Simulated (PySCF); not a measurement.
# NMR shielding calculation of C7H10

The run: NMR shielding calculation of C7H10. Method and program: GIAO LDA/pcSseg-1 NMR shielding, non-relativistic, gas phase (PySCF 2.14.0).

The geometry comes from this level: GFN2-xTB. It belongs to a series of runs on one base structure; here: LDA/pcSseg-1; damp 0.1; guess vsap. Figures and captions count atoms from 1; the log counts them from 0 in places.

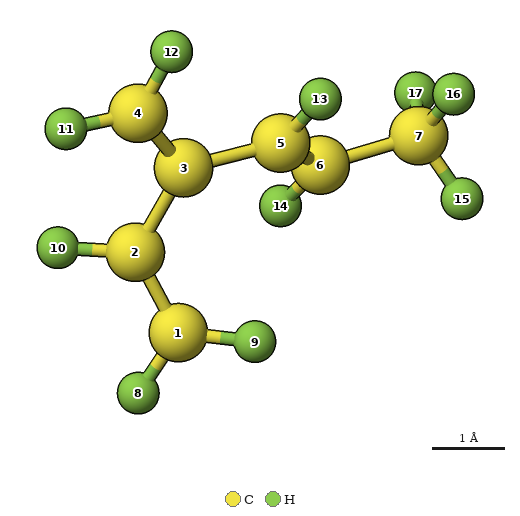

**Figure 1.** The structure as given in the input (ball-and-stick view, seen at a tilt; atoms are numbered from 1 in the order of the input). Bond lengths as drawn: C–C 1.33 to 1.49 Å and C–H 1.08 to 1.09 Å.

The input:
```
{"job": {"kind": "nmr", "xc": "LDA", "basis": "pcSseg-1", "pop": false, "scf": {"damp": 0.1, "guess": "vsap"}}, "charge": 0, "multiplicity": 1}
C     -1.672244    -1.167688     1.316746
C     -1.861932    -0.203963     0.426223
C     -0.900162     0.852006     0.101777
C     -1.345743     2.061740    -0.258028
C      0.536207     0.595396     0.171430
C      1.122142    -0.587768     0.015352
C      2.596527    -0.803894     0.048122
H     -2.437795    -1.893981     1.533209
H     -0.755882    -1.257096     1.875778
H     -2.817875    -0.123513    -0.077041
H     -2.397562     2.278707    -0.337018
H     -0.670956     2.871332    -0.479007
H      1.154129     1.475955     0.300356
H      0.525588    -1.472138    -0.164136
H      2.855786    -1.506479     0.840626
H      3.127809     0.129428     0.218945
H      2.934966    -1.236015    -0.893781
```

The first line tells a small driver script what to run in PySCF; the rest is the geometry in Å.

Command:
```bash
OMP_NUM_THREADS=1 python <driver script> task.json out
```

Log:
```
damping 0.10 in the first 6 cycles
final grid: 132176 points
cycle   1  E = -264.1901176888  dE =  4.497e+00  |g| = 4.363e+00  |ddm| = 1.529e+01
cycle   2  E = -247.3086770750  dE =  1.688e+01  |g| = 8.234e+00  |ddm| = 1.741e+01
cycle   3  E = -200.9623288400  dE =  4.635e+01  |g| = 9.552e+00  |ddm| = 9.495e+01
cycle   4  E = -166.1679230738  dE =  3.479e+01  |g| = 1.664e+01  |ddm| = 9.679e+01
cycle   5  E = -128.2434255245  dE =  3.792e+01  |g| = 1.414e+01  |ddm| = 4.080e+01
cycle   6  E = 4.8783509877  dE =  1.331e+02  |g| = 2.147e+01  |ddm| = 4.506e+01
cycle   7  E = -21.8699575099  dE = -2.675e+01  |g| = 2.014e+01  |ddm| = 3.253e+01
cycle   8  E = -225.7166099976  dE = -2.038e+02  |g| = 7.989e+00  |ddm| = 9.751e+01
cycle   9  E = -218.2199773178  dE =  7.497e+00  |g| = 1.066e+01  |ddm| = 9.782e+01
cycle  10  E = -258.5258616249  dE = -4.031e+01  |g| = 4.776e+00  |ddm| = 1.493e+01
cycle  11  E = -263.2244320221  dE = -4.699e+00  |g| = 4.583e+00  |ddm| = 9.460e+00
cycle  12  E = -269.8287290873  dE = -6.604e+00  |g| = 9.614e-01  |ddm| = 8.253e+00
cycle  13  E = -270.0152759352  dE = -1.865e-01  |g| = 5.808e-01  |ddm| = 1.883e+00
cycle  14  E = -270.0947994208  dE = -7.952e-02  |g| = 2.235e-01  |ddm| = 6.637e-01
cycle  15  E = -270.1035348096  dE = -8.735e-03  |g| = 1.254e-01  |ddm| = 2.491e-01
cycle  16  E = -270.1069251499  dE = -3.390e-03  |g| = 5.081e-02  |ddm| = 1.388e-01
cycle  17  E = -270.1076693192  dE = -7.442e-04  |g| = 1.140e-02  |ddm| = 4.421e-02
cycle  18  E = -270.1077001539  dE = -3.083e-05  |g| = 4.414e-03  |ddm| = 1.095e-02
cycle  19  E = -270.1077037358  dE = -3.582e-06  |g| = 2.825e-03  |ddm| = 7.096e-03
cycle  20  E = -270.1077059395  dE = -2.204e-06  |g| = 8.664e-04  |ddm| = 3.324e-03
cycle  21  E = -270.1077061315  dE = -1.921e-07  |g| = 1.643e-04  |ddm| = 8.173e-04
cycle  22  E = -270.1077061382  dE = -6.714e-09  |g| = 3.524e-05  |ddm| = 2.357e-04
cycle  23  E = -270.1077061385  dE = -3.106e-10  |g| = 1.280e-05  |ddm| = 5.575e-05
converged SCF energy = -270.1077061385

GIAO shielding tensors (ppm)
atom      isotropic    diamagn.    paramagn.     s11        s22        s33       span
  0 C       52.949     257.309    -204.361    -57.527     50.280    166.093    223.620
  1 C       31.647     255.003    -223.356    -82.272     37.571    139.641    221.913
  2 C       24.512     257.949    -233.437    -81.300      9.763    145.074    226.374
  3 C       60.050     252.031    -191.980    -30.265     62.250    148.166    178.431
  4 C       40.135     257.401    -217.266    -61.680     62.640    119.446    181.126
  5 C       38.702     258.824    -220.121    -68.128     24.714    159.521    227.649
  6 C      160.181     248.531     -88.349    145.286    151.401    183.857     38.571
  7 H       25.589      28.576      -2.988     23.004     25.765     27.998      4.994
  8 H       25.374      33.258      -7.883     21.861     25.206     29.056      7.194
  9 H       24.459      30.682      -6.222     22.611     23.216     27.550      4.939
 10 H       26.085      29.937      -3.852     23.510     25.427     29.319      5.809
 11 H       26.027      31.212      -5.184     23.282     25.403     29.397      6.115
 12 H       24.802      34.000      -9.197     22.184     23.549     28.673      6.489
 13 H       24.693      35.318     -10.625     21.166     23.064     29.849      8.683
 14 H       29.157      27.973       1.184     25.263     27.426     34.782      9.518
 15 H       29.505      29.529      -0.025     26.185     28.683     33.646      7.461
 16 H       29.189      28.139       1.049     25.551     26.940     35.076      9.525
```

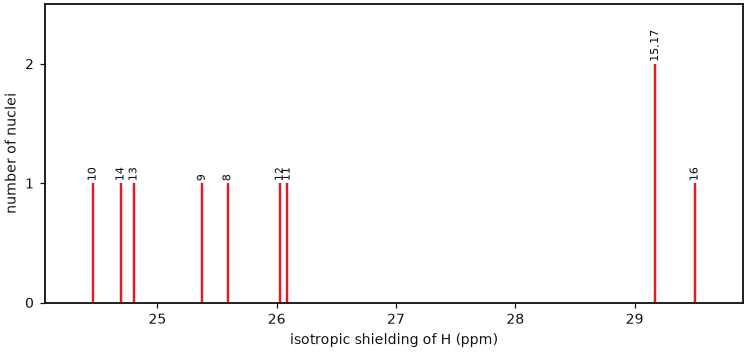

**Figure 2.** Isotropic shieldings of the hydrogen nuclei in this fixed geometry, labelled by atom number; shielding grows to the right, so chemical shift grows to the left. The least shielded is H10 (24.5 ppm), the most shielded H16 (29.5 ppm).

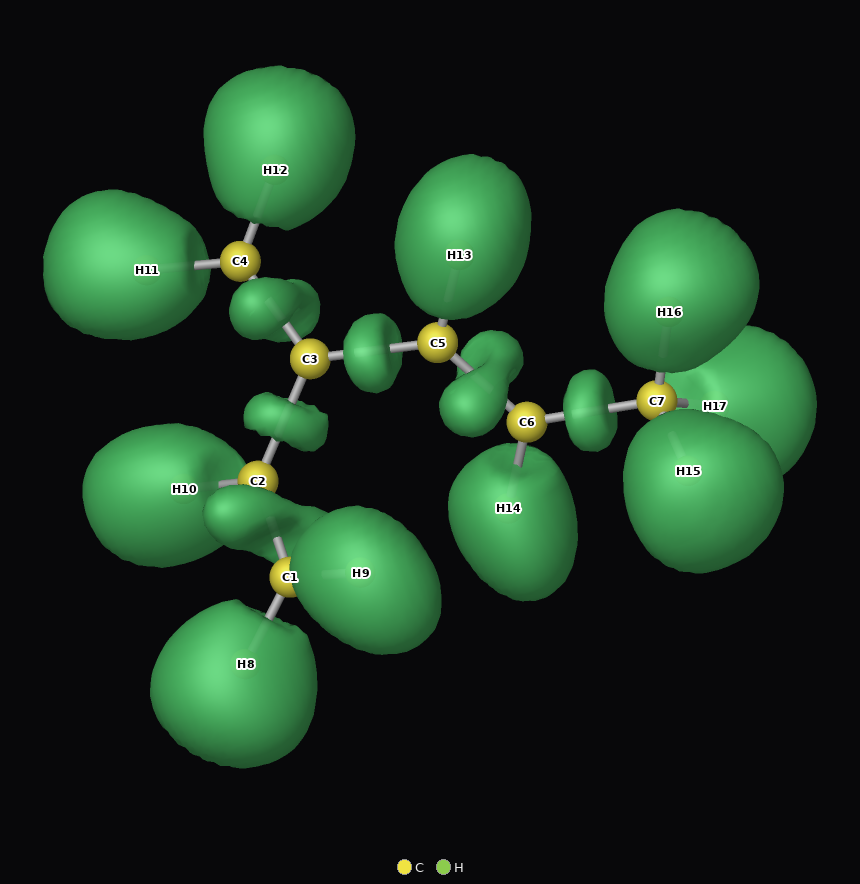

**Figure 3.** Isosurface of the ELF at 0.8 (green), seen at a tilt. Core shells and regions of very low density are left out. Values along the shortest contacts: C–C (1.33 Å): the ELF peaks at about 0.90 between the atoms; a multiple bond by its length, whose ELF region spreads away from the axis. C–H (1.08 Å): the ELF climbs to about 1 towards the hydrogen, as it does in any bond to H; a covalent bond by its length.

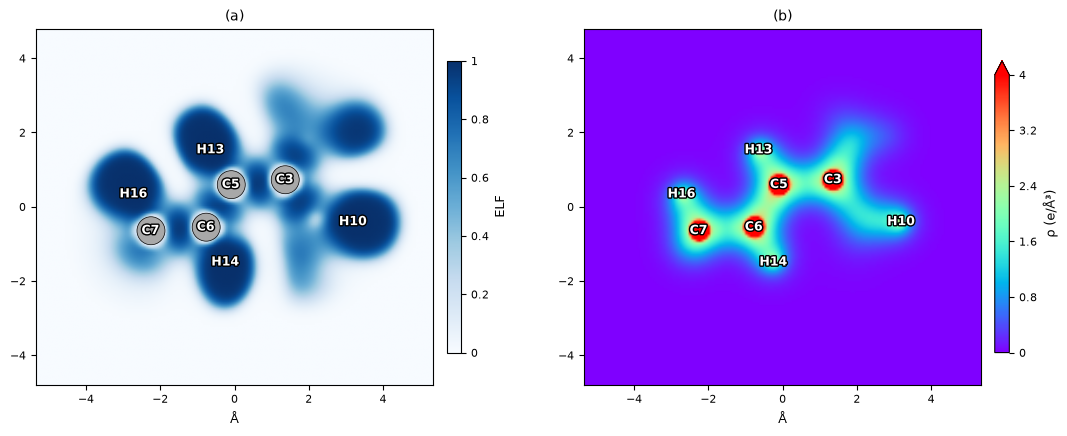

**Figure 4.** (a) electron localisation function; (b) total electron density on the plane of atoms C6, C7 and H16. Grey discs, where drawn, cover atomic cores. Atoms in the plane: C and H. C–C (1.33 Å): ρ at the midpoint is about 2.3 e/Å³; the ELF peaks at about 0.95 between the atoms; a multiple bond by its length, whose ELF region spreads away from the axis. C–H (1.08 Å): ρ is about 2 e/Å³ halfway; the ELF climbs to about 1 towards the hydrogen; a covalent bond by its length. C–C (1.46 Å): ρ at the midpoint is about 1.8 e/Å³; the ELF peaks at about 0.95 between the atoms, which marks a shared electron pair.

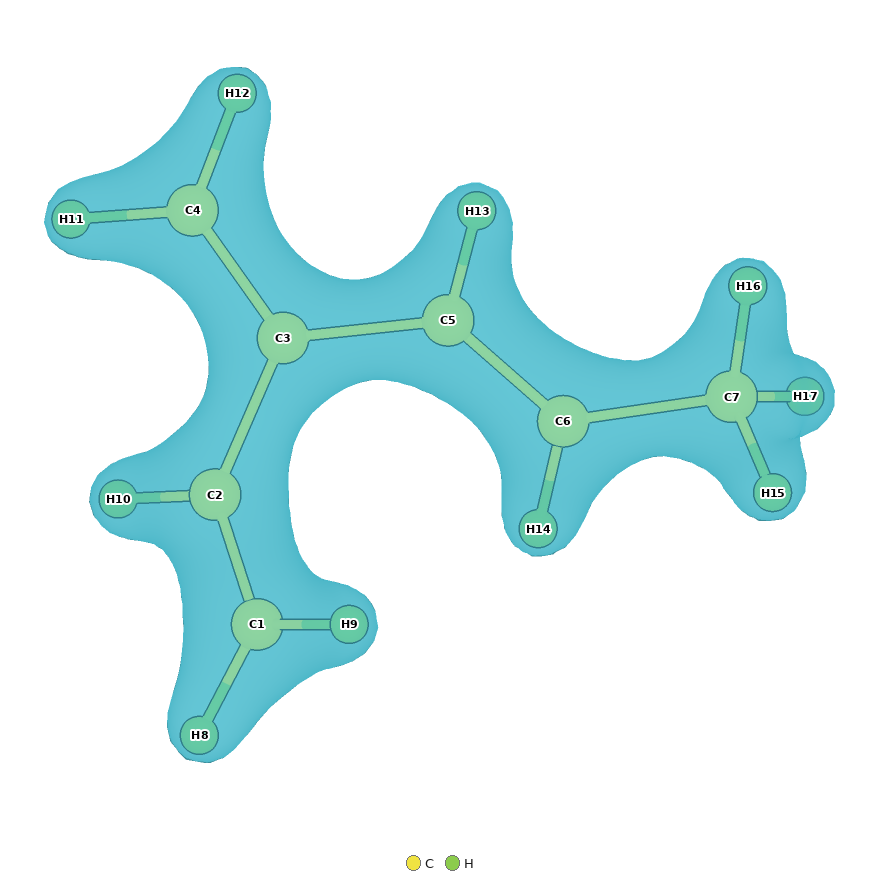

**Figure 5.** Isosurface of the total electron density at 1 e/Å³ (cyan), seen at a tilt. At this value the surface is in one piece. On the grid the lowest density along these lines, outside the cores, is 2.3 e/Å³ (C–C, 1.33 Å), 1.9 e/Å³ (C–H, 1.08 Å) and 1.8 e/Å³ (C–C, 1.46 Å).

Key numbers:

| quantity | value |
| --- | --- |
| outcome | converged |
| total energy | −270.107706 hartree |
| HOMO | −5.52 eV |
| LUMO | −1.93 eV |
| dipole moment | 0.73 D |
| isotropic shielding, C | 24.5 to 160.2 ppm |
| isotropic shielding, H | 24.5 to 29.5 ppm |
| hardware | 1 CPU thread, shared host |
| wall time | 40 s |
| peak memory | 0.66 GiB |

Remarks:

Settings chosen away from the usual ones: LDA/pcSseg-1; damp 0.1; guess vsap.

Hardware: one thread of Arm Neoverse V1. The machine was shared with other jobs.
